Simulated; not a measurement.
## Geometry relaxation of SiH3

- system: SiH3, multiplicity 2
- method: B3LYP/def2-SVP, UKS

Figures and captions count atoms from 1; the log counts them from 0 in places.

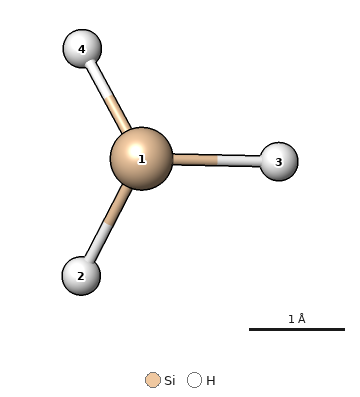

Figure 1. The starting structure (ball-and-stick view, seen on its broad side; atoms are numbered from 1 in the order of the input).

## Input file
```yaml
crystal:
  periodic: [false, false, false]
  atoms:
    - {symbol: Si, position_ang: [-1.727600, 1.016900, -0.987400]}
    - {symbol: H, position_ang: [-2.584500, -0.202700, -1.056000]}
    - {symbol: H, position_ang: [-2.025800, 1.852500, -2.183800]}
    - {symbol: H, position_ang: [-2.154500, 1.780100, 0.221500]}
basis:
  gaussian:
    orbitals: def2-SVP
magnetization:
  spin_polarized: true
  initial_magnetization: 1
hamiltonian:
  xc: {name: B3LYP}
relax: {}
```

Machine: 1 thread of Arm Neoverse V1, 24 GiB of memory available, shared host.

Run as:
```bash
dft run in.yaml --threads 1 --pin off --max-ram 3480MiB --events-out events.jsonl --progress --plain --runs-dir runs
```

## Log
```
The last accepted step is kept in runs//last_step.txt (removed where the run ends without a failure and the disk answers)
Functional definition: B3LYP
  name "B3LYP"
  parameter a0 = 0.2
  parameter ax = 0.72
  parameter ac = 0.81
  exchange = (1 - a0 - ax)*slater_x + ax*b88_x + a0*exact_x
  correlation = (1 - ac)*vwn_rpa_c + ac*lyp_c
338 factors; integrals over basis functions are off by at most 1.3e-4 eV
mean field evaluation 1: about -7922.4337 eV, gradient 6.3e0 eV
mean field evaluation 2: about -7922.7439 eV, gradient 2.5e0 eV
mean field evaluation 4: about -7922.7999 eV, gradient 7.5e-2 eV
mean field evaluation 8: about -7922.7996 eV, gradient 8.1e-4 eV
mean field -7922.79955115 eV, -291.1575132385 hartree, gradient 3.4e-5 eV, S^2 0.751287; 0 other end points of the search recorded, 0 dependent functions left out
the calculation of the forces begins
reference -7922.79973427 eV, -291.1575199680 hartree; 9, 8 occupied and 24, 25 virtual orbitals, 338 factors
relax step   1: F+E_penalty+E_count = -7922.79955115 eV  Δ(F+E_penalty+E_count) = +0.000e0 eV  max|allowed force component| = 4.694e-1 eV/Å  Δτ_max = 0.0000 Å  (20 SCF iters, accepted)
these checks for a lower state are left out or cut short: starts, cluster_reference, orbital_swaps, neighbouring_geometries, increment
338 factors; integrals over basis functions are off by at most 1.5e-4 eV
mean field evaluation 16: about -7922.8238 eV, gradient 2.0e-5 eV
mean field -7922.82377138 eV, -291.1584033153 hartree, gradient 2.0e-5 eV, S^2 0.751580; 0 other end points of the search recorded, 0 dependent functions left out
the calculation of the forces begins
reference -7922.82395316 eV, -291.1584099956 hartree; 9, 8 occupied and 24, 25 virtual orbitals, 338 factors
relax step   2: F+E_penalty+E_count = -7922.82377138 eV  Δ(F+E_penalty+E_count) = -2.422e-2 eV  max|allowed force component| = 1.585e-1 eV/Å  Δτ_max = 0.0823 Å  (21 SCF iters, accepted)
these checks for a lower state are left out or cut short: starts, cluster_reference, orbital_swaps, neighbouring_geometries, increment
338 factors; integrals over basis functions are off by at most 1.4e-4 eV
mean field -7922.82754364 eV, -291.1585419434 hartree, gradient 1.2e-5 eV, S^2 0.751492; 0 other end points of the search recorded, 0 dependent functions left out
the calculation of the forces begins
reference -7922.82772565 eV, -291.1585486320 hartree; 9, 8 occupied and 24, 25 virtual orbitals, 338 factors
relax step   3: F+E_penalty+E_count = -7922.82754364 eV  Δ(F+E_penalty+E_count) = -3.772e-3 eV  max|allowed force component| = 3.320e-2 eV/Å  Δτ_max = 0.0184 Å  (20 SCF iters, accepted)
these checks for a lower state are left out or cut short: starts, cluster_reference, orbital_swaps, neighbouring_geometries, increment
338 factors; integrals over basis functions are off by at most 1.4e-4 eV
mean field -7922.82761075 eV, -291.1585444096 hartree, gradient 6.5e-5 eV, S^2 0.751502; 0 other end points of the search recorded, 0 dependent functions left out
the calculation of the forces begins
reference -7922.82779260 eV, -291.1585510924 hartree; 9, 8 occupied and 24, 25 virtual orbitals, 338 factors
relax step   4: F+E_penalty+E_count = -7922.82761075 eV  Δ(F+E_penalty+E_count) = -6.711e-5 eV  max|allowed force component| = 2.509e-2 eV/Å  Δτ_max = 0.0027 Å  (17 SCF iters, accepted)
these checks for a lower state are left out or cut short: starts, cluster_reference, orbital_swaps, neighbouring_geometries, increment
338 factors; integrals over basis functions are off by at most 1.4e-4 eV
mean field -7922.82765178 eV, -291.1585459176 hartree, gradient 2.2e-5 eV, S^2 0.751496; 0 other end points of the search recorded, 0 dependent functions left out
the calculation of the forces begins
reference -7922.82783371 eV, -291.1585526031 hartree; 9, 8 occupied and 24, 25 virtual orbitals, 338 factors
relax step   5: F+E_penalty+E_count = -7922.82765178 eV  Δ(F+E_penalty+E_count) = -4.104e-5 eV  max|allowed force component| = 1.438e-4 eV/Å  Δτ_max = 0.0015 Å  (17 SCF iters, accepted)
338 factors; integrals over basis functions are off by at most 1.4e-4 eV
mean field evaluation 32: about -7922.8277 eV, gradient 2.2e-5 eV
```

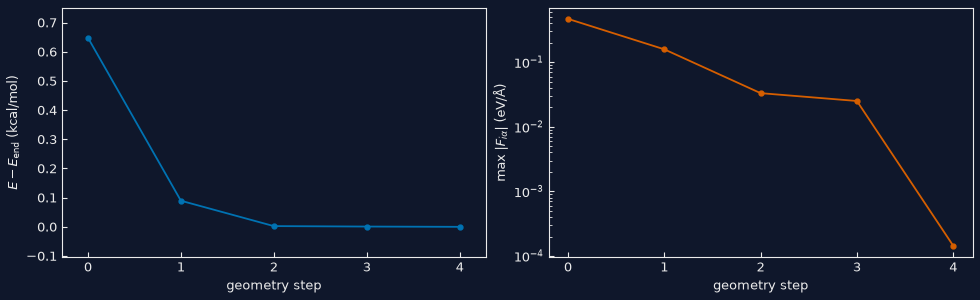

Figure 2. Progress of the relaxation, step by step (the first geometry is step 0 here and step 1 in the log).

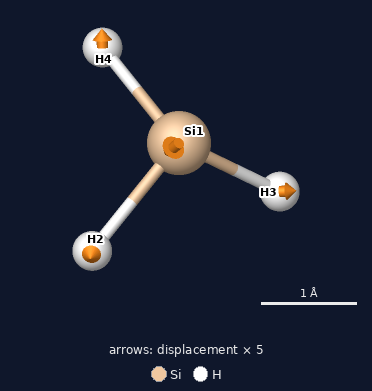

Figure 3. The starting structure with the displacements as orange arrows, magnified 5 times (ball-and-stick view, seen at a tilt). The two geometries are laid on each other by the best rigid fit. The atom that moves furthest after the best rigid fit is Si1 (0.065 Å). Largest moves by element: Si 0.065 Å, H 0.041 Å. Among the angles that change: H2–Si1–H4 106.9° → 111.1°, H2–Si1–H3 107.9° → 111.1°. Over 4 geometry steps the energy falls by 0.65 kcal/mol. Largest force component: 0.47 eV/Å at the start, 0.00014 eV/Å at the end. (Atoms are counted from 1 in the order of the input.)

```
mean field -7922.82765178 eV, -291.1585459176 hartree, gradient 2.2e-5 eV, S^2 0.751496; 1 other end points of the search recorded, 0 dependent functions left out
the calculation of the forces begins
reference -7922.82783371 eV, -291.1585526031 hartree; 9, 8 occupied and 24, 25 virtual orbitals, 338 factors
Total energy: -7922.82783371 eV, -291.1585526031 hartree
Atom 0 at    -1.790903     1.029932    -0.986331 Å, force     0.000144    -0.000098     0.000100 eV/Å
Atom 1 at    -2.570916    -0.240732    -1.061802 Å, force    -0.000032     0.000052     0.000002 eV/Å
Atom 2 at    -2.001175     1.862425    -2.207569 Å, force    -0.000065     0.000056    -0.000066 eV/Å
Atom 3 at    -2.129406     1.795174     0.250003 Å, force    -0.000046    -0.000010    -0.000036 eV/Å
Dipole moment:     0.013956    -0.003434     0.000632 e Å
```

## Trajectory as extended XYZ (Å, eV, eV/Å), 5 frames, from step=1 to step=5
```
4
Properties=species:S:1:pos:R:3:forces:R:3 step=1 energy=-7922.79955
Si   -1.7276    1.0169   -0.9874   -0.4694   0.0716   0.0450
H    -2.5845   -0.2027   -1.0560    0.1259  -0.1902  -0.0253
H    -2.0258    1.8525   -2.1838    0.1647   0.0631  -0.1536
H    -2.1545    1.7801    0.2215    0.1787   0.0556   0.1339
4
Properties=species:S:1:pos:R:3:forces:R:3 step=2 energy=-7922.82377
Si   -1.8082    1.0337   -0.9864    0.0368  -0.0129   0.0070
H    -2.5687   -0.2573   -1.0641    0.0256   0.1585   0.0140
H    -1.9935    1.8677   -2.2183   -0.0367  -0.0675   0.1172
H    -2.1220    1.8026    0.2631   -0.0258  -0.0781  -0.1382
4
Properties=species:S:1:pos:R:3:forces:R:3 step=3 energy=-7922.82754
Si   -1.7902    1.0298   -0.9864   -0.0304   0.0024   0.0061
H    -2.5716   -0.2425   -1.0620    0.0193   0.0332   0.0021
H    -2.0011    1.8633   -2.2089    0.0032  -0.0160   0.0237
H    -2.1295    1.7962    0.2516    0.0078  -0.0196  -0.0319
4
Properties=species:S:1:pos:R:3:forces:R:3 step=4 energy=-7922.82761
Si   -1.7924    1.0303   -0.9864    0.0251  -0.0035  -0.0029
H    -2.5703   -0.2402   -1.0616   -0.0132  -0.0167  -0.0014
H    -2.0008    1.8621   -2.2072   -0.0048   0.0089  -0.0122
H    -2.1290    1.7947    0.2495   -0.0071   0.0112   0.0165
4
Properties=species:S:1:pos:R:3:forces:R:3 step=5 energy=-7922.82765
Si   -1.7909    1.0299   -0.9863    0.0001  -0.0001   0.0001
H    -2.5709   -0.2407   -1.0618    0.0000   0.0001   0.0000
H    -2.0012    1.8624   -2.2076   -0.0001   0.0001  -0.0001
H    -2.1294    1.7952    0.2500    0.0000   0.0000   0.0000
```

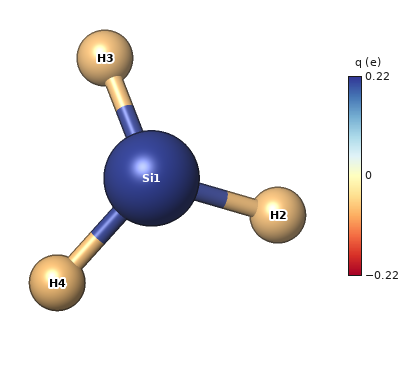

Figure 4. Mulliken charges, as the colour of each atom (ball-and-stick view, seen at a tilt; atoms are numbered from 1 in the order of the input). By element: Si +0.21 and H −0.07 e.

## Results in brief

```tsv
quantity	value
outcome	converged
total energy	−291.158553 hartree
basis functions	33
largest force	0.000 eV/Å
⟨S²⟩	0.751
SCF solution under orbital rotations	stable
dipole moment	0.07 D
wall time	4.2 s
peak memory	0.09 GiB
```
